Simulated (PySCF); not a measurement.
Spin–spin coupling calculation of C5H9GeN

C5H9GeN, SMILES C=N[C@@H]1C=C[CH2][GeH2]1, computed with PBE0/STO-3G indirect spin-spin coupling, non-relativistic, IEF-PCM cyclohexane (PySCF 2.14.0).

The geometry comes from this level: GFN2-xTB. It belongs to a series of runs on one base structure; here: solvent cyclohexane; PBE0/STO-3G. Figures and captions count atoms from 1; the log counts them from 0 in places.

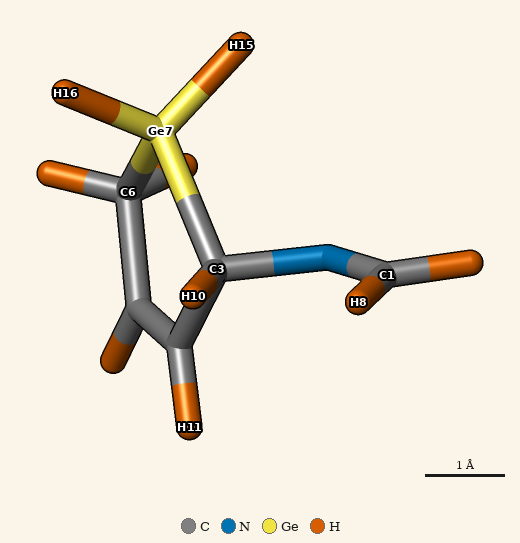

**Figure 1.** The structure as given in the input (stick view, seen at a tilt; atoms are numbered from 1 in the order of the input). Sticks mark near contacts. Bond lengths as drawn: C–C 1.32 to 1.50 Å, C–Ge 1.98 to 2.01 Å, C–H 1.08 to 1.10 Å, C–N 1.25 to 1.43 Å and Ge–H 1.50 to 1.51 Å.

### Summary

```tsv
quantity	value
outcome	converged
total energy	−2300.157425 hartree
HOMO	−4.47 eV
LUMO	3.04 eV
dipole moment	1.34 D
hardware	1 CPU thread, shared host
wall time	13 s
peak memory	0.77 GiB
```

### Remarks

Settings noted for this run: solvent cyclohexane; PBE0/STO-3G. Spin–orbit coupling is left out, which matters for the heavy atoms.

### The input
```
{"job": {"kind": "j", "xc": "PBE0", "basis": "STO-3G", "solvent": "cyclohexane"}, "charge": 0, "multiplicity": 1}
C      2.704557    -0.554064    -0.147357
N      1.475770    -0.394826    -0.332328
C      0.609013    -0.112554     0.765291
C     -0.495927    -1.131997     0.801927
C     -1.679430    -0.861504     0.276856
C     -1.956196     0.477314    -0.334014
Ge    -0.366708     1.542632     0.187679
H      3.187058    -0.514695     0.836322
H      3.338400    -0.738118    -1.002313
H      1.146360    -0.080993     1.727086
H     -0.262499    -2.095022     1.233235
H     -2.475533    -1.593644     0.272285
H     -2.026976     0.383694    -1.419106
H     -2.909288     0.875290     0.016434
H      0.326895     2.271940    -0.925345
H     -0.623095     2.535493     1.299421
```

The first line tells a small driver script what to run in PySCF; the rest is the geometry in Å.

Launched with:
```bash
OMP_NUM_THREADS=1 python <driver script> task.json out
```

### The program's output
```
coarse grid: 60688 points
cycle   1  E = -2300.0082370474  dE = -1.161e+00  |g| = 6.098e-01  |ddm| = 5.261e+00
cycle   2  E = -2299.9637081613  dE =  4.453e-02  |g| = 7.860e-01  |ddm| = 2.062e+00
cycle   3  E = -2300.1524810995  dE = -1.888e-01  |g| = 1.250e-01  |ddm| = 1.107e+00
cycle   4  E = -2300.1570326657  dE = -4.552e-03  |g| = 3.688e-02  |ddm| = 1.999e-01
cycle   5  E = -2300.1573772730  dE = -3.446e-04  |g| = 1.542e-02  |ddm| = 5.812e-02
cycle   6  E = -2300.1574479886  dE = -7.072e-05  |g| = 2.433e-03  |ddm| = 2.079e-02
cycle   7  E = -2300.1574496835  dE = -1.695e-06  |g| = 6.716e-04  |ddm| = 3.691e-03
final grid: 128424 points
cycle   8  E = -2300.1574244524  dE =  5.298e-08  |g| = 8.027e-04  |ddm| = 1.961e-03
cycle   9  E = -2300.1574242605  dE =  1.919e-07  |g| = 1.141e-03  |ddm| = 2.392e-03
cycle  10  E = -2300.1574246461  dE = -3.856e-07  |g| = 1.324e-04  |ddm| = 1.415e-03
cycle  11  E = -2300.1574246512  dE = -5.087e-09  |g| = 1.166e-05  |ddm| = 1.645e-04
cycle  12  E = -2300.1574246512  dE = -4.093e-11  |g| = 4.666e-06  |ddm| = 1.865e-05
```

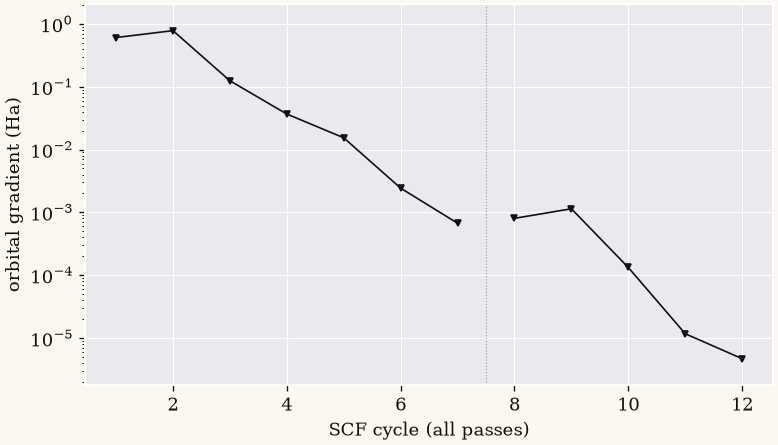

**Figure 2.** Convergence of the self-consistent field: orbital gradient against the SCF cycle. The dotted line marks the change from a coarse to the final integration grid. The first 7 cycles use a coarse grid, the final grid takes over at cycle 8, and the field converges after 12 cycles in all.

```
converged SCF energy = -2300.1574246512

Indirect spin-spin couplings (Hz)
  i      j    bonds     total        FC       PSO       DSO        SD
  0 C    1 N    1     -2.000    -5.249     5.315    -0.107    -1.958
  0 C    2 C    2     -3.987    -3.657    -0.328    -0.002         -
  0 C    3 C    3      2.830     2.875    -0.003    -0.042         -
  0 C    7 H    1    120.998   120.532    -0.487     0.953         -
  0 C    8 H    1    142.029   141.583    -0.468     0.914         -
  0 C    9 H    3      3.431     3.759    -0.479     0.151         -
  0 C   12 H    5     -0.158     0.049     0.023    -0.230         -
  0 C   13 H    5     -0.306     0.023     0.052    -0.381         -
  0 C   14 H    4     -0.332    -0.322     0.003    -0.013         -
  0 C   15 H    4      0.997     1.393     0.025    -0.422         -
  1 N    2 C    1      5.040     4.333     1.116    -0.162    -0.246
  1 N    3 C    2      1.301     1.099     0.125    -0.040     0.116
  1 N    4 C    3     -1.535    -1.474     0.021    -0.002    -0.079
  1 N    5 C    3      0.249     0.256    -0.013     0.003     0.003
  1 N    7 H    2      3.205     1.396     1.536     0.171     0.101
  1 N    8 H    2     -6.149    -7.966     1.529     0.151     0.137
  1 N    9 H    2     -0.466    -0.956     0.488    -0.023     0.025
  1 N   10 H    3     -0.438    -0.461     0.003    -0.019     0.039
  1 N   11 H    4      0.567     0.506    -0.027     0.090    -0.002
  1 N   12 H    4     -0.746    -0.659    -0.058    -0.019    -0.010
  1 N   13 H    4     -0.453    -0.565    -0.041     0.154    -0.001
  1 N   14 H    3     -0.966    -0.798    -0.113    -0.112     0.057
  1 N   15 H    3     -1.589    -1.856    -0.026     0.289     0.004
  2 C    3 C    1     32.788    33.590    -1.171     0.369         -
  2 C    4 C    2     -0.837    -0.656    -0.239     0.058         -
  2 C    5 C    2      3.478     3.587    -0.134     0.026         -
  2 C    7 H    3      6.828     6.860    -0.259     0.227         -
  2 C    8 H    3     10.990    11.519    -0.100    -0.429         -
  2 C    9 H    1    109.849   108.687    -0.460     1.622         -
  2 C   10 H    2     -0.660    -0.564    -0.165     0.070         -
  2 C   11 H    3      6.876     7.219    -0.005    -0.339         -
  2 C   12 H    3     -1.511    -1.329     0.011    -0.193         -
  2 C   13 H    3      0.600     0.914     0.069    -0.383         -
  2 C   14 H    2      0.967     1.425     0.104    -0.562         -
  2 C   15 H    2      3.216     3.662     0.109    -0.555         -
  3 C    4 C    1     56.923    64.240    -7.605     0.288         -
  3 C    5 C    2     -1.448    -1.231    -0.255     0.037         -
  3 C    7 H    4     -1.196    -1.129     0.016    -0.083         -
  3 C    8 H    4     -1.622    -1.422     0.041    -0.241         -
  3 C    9 H    2     -4.686    -4.770    -0.071     0.155         -
  3 C   10 H    1    130.339   129.679    -0.551     1.211         -
  3 C   11 H    2     -5.401    -3.541    -1.555    -0.304         -
  3 C   12 H    3      8.459     8.806    -0.141    -0.207         -
  3 C   13 H    3      6.433     6.827    -0.069    -0.326         -
  3 C   14 H    3      1.020     1.705     0.034    -0.719         -
  3 C   15 H    3     -0.224     0.230     0.022    -0.476         -
  4 C    5 C    1     31.435    32.415    -1.292     0.312         -
  4 C    7 H    5     -0.169     0.074     0.007    -0.250         -
  4 C    8 H    5      0.243     0.468     0.010    -0.234         -
  4 C    9 H    3      5.213     5.594    -0.062    -0.319         -
  4 C   10 H    2     -5.437    -3.573    -1.547    -0.317         -
  4 C   11 H    1    127.673   127.081    -0.551     1.143         -
  4 C   12 H    2    -10.123   -10.231     0.016     0.092         -
  4 C   13 H    2     -7.714    -7.694    -0.077     0.057         -
  4 C   14 H    3      1.287     1.985     0.023    -0.722         -
  4 C   15 H    3      0.074     0.542     0.027    -0.494         -
  5 C    7 H    5     -0.231     0.022     0.055    -0.308         -
  5 C    8 H    5     -0.198     0.006     0.034    -0.238         -
  5 C    9 H    3      0.658     1.020     0.057    -0.420         -
  5 C   10 H    3      6.618     7.028    -0.018    -0.391         -
  5 C   11 H    2     -0.805    -0.537    -0.188    -0.080         -
  5 C   12 H    1    107.290   106.239    -0.263     1.315         -
  5 C   13 H    1    109.710   108.708    -0.278     1.280         -
  5 C   14 H    2      2.259     2.848     0.110    -0.700         -
  5 C   15 H    2      1.743     2.292     0.104    -0.653         -
  7 H    8 H    2      7.840    10.323     0.585    -3.068         -
  7 H    9 H    4      3.592     1.867    -0.589     2.313         -
  7 H   11 H    6     -0.944    -0.106     0.156    -0.994         -
  7 H   12 H    6     -0.915    -0.001     0.172    -1.086         -
  7 H   13 H    6     -1.003     0.038     0.210    -1.251         -
  7 H   14 H    5     -0.352     0.097     0.074    -0.523         -
  7 H   15 H    5     -1.264    -0.506     0.097    -0.855         -
  8 H    9 H    4     -2.503    -0.999     0.120    -1.623         -
  8 H   10 H    5     -0.617     0.089     0.110    -0.816         -
  8 H   11 H    6     -1.007    -0.214     0.128    -0.921         -
  8 H   12 H    6     -0.328     0.137     0.041    -0.506         -
  8 H   13 H    6     -0.812     0.196     0.188    -1.197         -
  8 H   15 H    5     -1.799    -0.394     0.200    -1.606         -
  9 H   10 H    3      3.127     2.891    -0.059     0.296         -
  9 H   11 H    4     -2.133    -0.828     0.243    -1.548         -
  9 H   12 H    4      0.329     2.006     0.373    -2.051         -
  9 H   13 H    4     -1.056     0.321     0.272    -1.649         -
  9 H   14 H    3     -1.568     0.545     0.316    -2.428         -
  9 H   15 H    3     -0.201     0.031    -0.067    -0.166         -
 10 H   11 H    3      6.024     6.733    -0.387    -0.322         -
 10 H   12 H    4     -4.864    -3.576     0.224    -1.512         -
 10 H   13 H    4     -3.446    -2.089     0.247    -1.604         -
 10 H   14 H    4     -1.132     0.909     0.363    -2.403         -
 10 H   15 H    4     -1.208     0.310     0.267    -1.785         -
 11 H   12 H    3      2.727     3.144     0.138    -0.555         -
 11 H   13 H    3      3.439     3.496     0.001    -0.058         -
 11 H   14 H    4     -1.172     0.852     0.336    -2.360         -
 11 H   15 H    4     -0.981     0.548     0.266    -1.795         -
 12 H   13 H    2    -15.969   -15.160     0.499    -1.308         -
 12 H   14 H    3      1.078     1.247    -0.088    -0.081         -
 12 H   15 H    3      1.824     4.843     0.448    -3.467         -
 13 H   14 H    3     -0.829     1.596     0.342    -2.767         -
 13 H   15 H    3      1.350     1.600    -0.061    -0.190         -
 14 H   15 H    2     10.370    14.035     0.396    -4.061         -
```

Hardware: one thread of Intel Xeon at 2.7 GHz. The machine was shared with other jobs.
